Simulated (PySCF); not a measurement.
## NMR shielding calculation, with input and output: CH6O3Si

The run: NMR shielding calculation of CH6O3Si, SMILES CO[SiH](O)O. Method and program: GIAO PBE0/pcSseg-1 NMR shielding, non-relativistic, gas phase (PySCF 2.14.0).

The geometry comes from this level: GFN2-xTB. Figures and captions count atoms from 1; the log counts them from 0 in places.

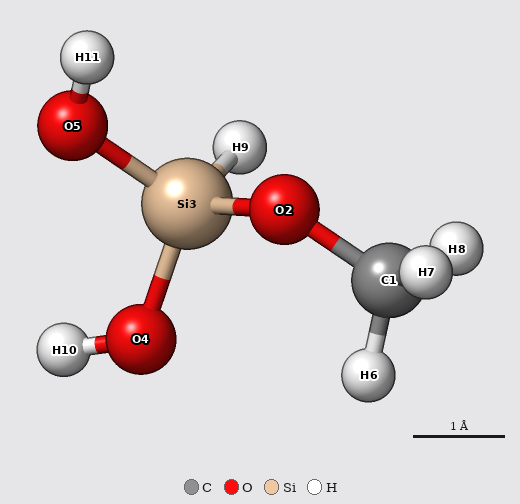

**Figure 1.** The structure as given in the input (ball-and-stick view, seen at a tilt; atoms are numbered from 1 in the order of the input). Bond lengths as drawn: C–H 1.09 Å, C–O 1.40 Å, H–O 0.95 Å, H–Si 1.46 Å and O–Si 1.62 Å.

## The input
```
{"job": {"kind": "nmr", "xc": "PBE0", "basis": "pcSseg-1"}, "charge": 0, "multiplicity": 1}
C      1.771260     0.251025     0.163364
O      0.439033     0.658482     0.254800
Si    -0.849238    -0.044878    -0.427937
O     -0.889225    -1.622220    -0.048877
O     -2.158914     0.675709     0.201638
H      1.872444    -0.803757     0.423972
H      2.355070     0.856039     0.858233
H      2.148669     0.400095    -0.851212
H     -0.825617     0.102699    -1.879959
H     -1.722496    -2.082779    -0.050434
H     -2.135562     1.612256     0.370369
```

The first line tells a small driver script what to run in PySCF; the rest is the geometry in Å.

Run on 1 CPU thread, shared host.

Run as:
```bash
OMP_NUM_THREADS=1 python <driver script> task.json out
```

## Log
```
coarse grid: 9688 points
cycle   1  E = -556.2915356106  dE =  7.184e-01  |g| = 1.091e+00  |ddm| = 2.898e+00
cycle   2  E = -556.0732150677  dE =  2.183e-01  |g| = 1.551e+00  |ddm| = 1.742e+00
cycle   3  E = -556.4946675506  dE = -4.215e-01  |g| = 6.199e-02  |ddm| = 1.150e+00
cycle   4  E = -556.4952724549  dE = -6.049e-04  |g| = 2.994e-02  |ddm| = 5.561e-02
cycle   5  E = -556.4954086777  dE = -1.362e-04  |g| = 1.131e-02  |ddm| = 2.246e-02
cycle   6  E = -556.4954297142  dE = -2.104e-05  |g| = 1.735e-03  |ddm| = 7.511e-03
cycle   7  E = -556.4954303598  dE = -6.456e-07  |g| = 3.593e-04  |ddm| = 1.654e-03
final grid: 88992 points
cycle   8  E = -556.5543033189  dE = -1.926e-05  |g| = 1.000e-02  |ddm| = 1.456e-02
cycle   9  E = -556.5542895335  dE =  1.379e-05  |g| = 1.346e-02  |ddm| = 1.245e-02
cycle  10  E = -556.5543206267  dE = -3.109e-05  |g| = 8.171e-04  |ddm| = 7.519e-03
cycle  11  E = -556.5543207651  dE = -1.384e-07  |g| = 1.589e-04  |ddm| = 7.120e-04
cycle  12  E = -556.5543207692  dE = -4.116e-09  |g| = 7.841e-05  |ddm| = 1.418e-04
cycle  13  E = -556.5543207702  dE = -9.888e-10  |g| = 1.591e-05  |ddm| = 5.200e-05
```

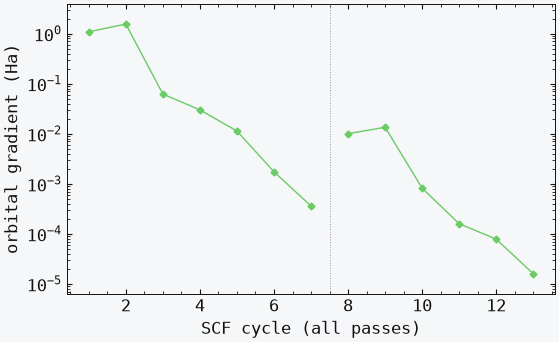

**Figure 2.** Convergence of the self-consistent field: orbital gradient against the SCF cycle. The dotted line marks the change from a coarse to the final integration grid. The first 7 cycles use a coarse grid, the final grid takes over at cycle 8, and the field converges after 13 cycles in all.

```
converged SCF energy = -556.5543207702

GIAO shielding tensors (ppm)
atom      isotropic    diamagn.    paramagn.     s11        s22        s33       span
  0 C      135.685     242.811    -107.126    110.009    112.036    185.010     75.001
  1 O      304.423     398.719     -94.296    236.670    318.785    357.813    121.142
  2 Si     406.000     881.047    -475.048    389.146    407.661    421.192     32.046
  3 O      287.080     389.619    -102.539    257.201    277.358    326.681     69.480
  4 O      285.512     389.456    -103.944    260.797    271.165    324.574     63.778
  5 H       27.718      29.256      -1.538     22.845     26.350     33.960     11.116
  6 H       27.839      28.171      -0.331     23.520     25.589     34.410     10.890
  7 H       27.890      28.874      -0.984     23.616     25.640     34.414     10.798
  8 H       27.066      30.382      -3.316     24.052     24.082     33.064      9.013
  9 H       29.642      30.658      -1.016     21.829     23.868     43.227     21.398
 10 H       29.861      32.239      -2.378     21.838     24.504     43.240     21.402
```

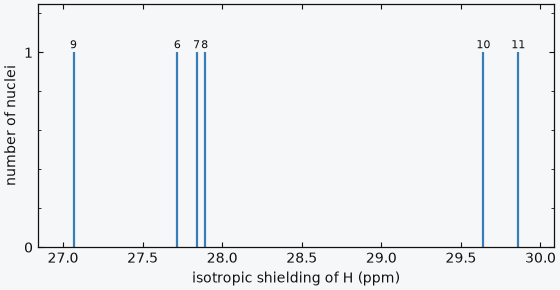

**Figure 3.** Isotropic shieldings of the hydrogen nuclei in this fixed geometry, labelled by atom number; shielding grows to the right, so chemical shift grows to the left. The least shielded is H9 (27.1 ppm), the most shielded H11 (29.9 ppm).

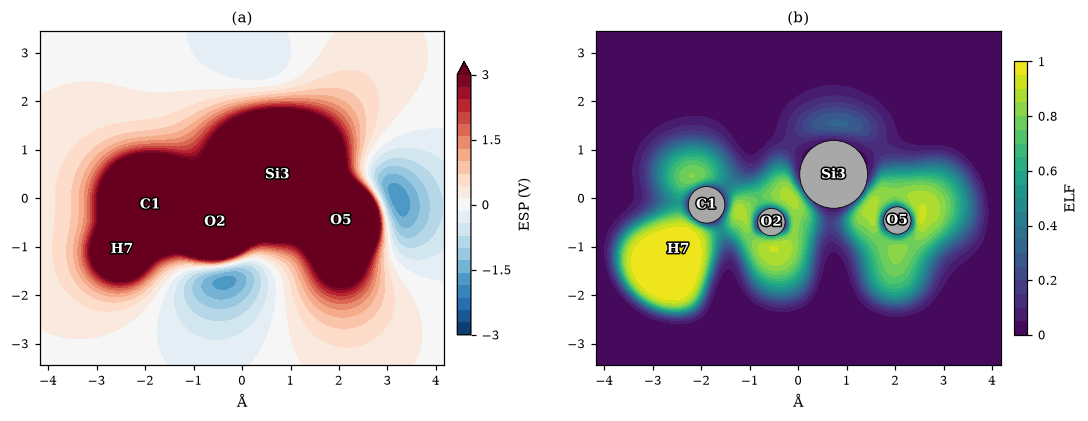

**Figure 4.** (a) molecular electrostatic potential; (b) ELF on the plane of atoms O2, Si3 and O5. Grey discs, where drawn, cover atomic cores. Si–O (1.62 Å): the ELF peaks at about 0.85 between the atoms (a polar covalent bond).

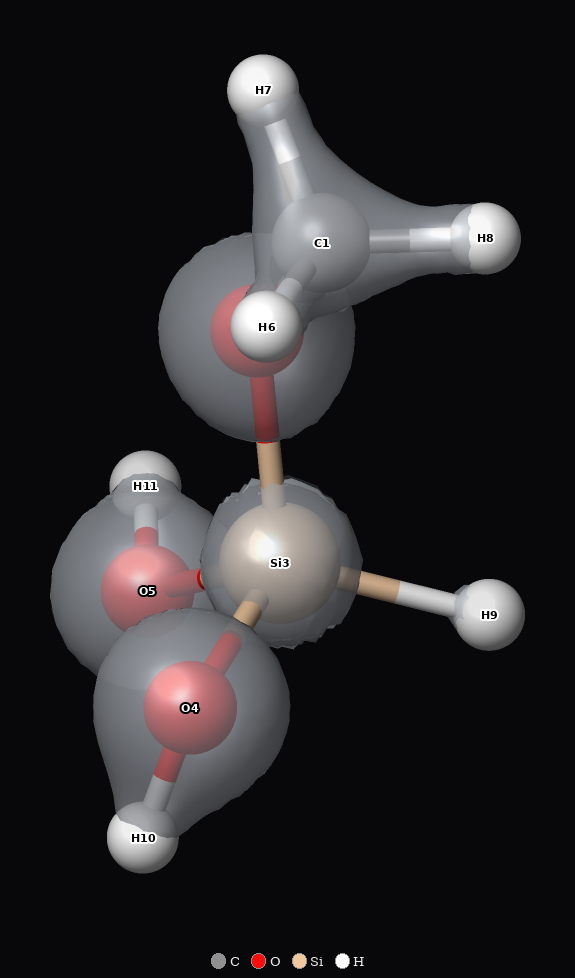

**Figure 5.** Isosurface of the electron density at 1.5 e/Å³ (grey), seen at an oblique angle. At this value the surface falls into five separate pieces. It is pinched off along the Si–O (1.62 Å) contacts. On the grid the lowest density along these lines, outside the cores, is 1.8 e/Å³ (C–O, 1.40 Å), 1 e/Å³ (Si–O, 1.62 Å), 2.5 e/Å³ (O–H, 0.95 Å) and 1.9 e/Å³ (C–H, 1.09 Å).

## Results in brief

| quantity | value |
| --- | --- |
| outcome | converged |
| total energy | −556.554321 hartree |
| HOMO | −8.28 eV |
| LUMO | 1.32 eV |
| dipole moment | 0.62 D |
| isotropic shielding, C | 135.7 ppm |
| isotropic shielding, O | 285.5 to 304.4 ppm |
| isotropic shielding, Si | 406.0 ppm |
| isotropic shielding, H | 27.1 to 29.9 ppm |
| wall time | 12 s |
| peak memory | 0.56 GiB |

Hardware used: one thread of Arm Neoverse V1. The machine was shared with other jobs.
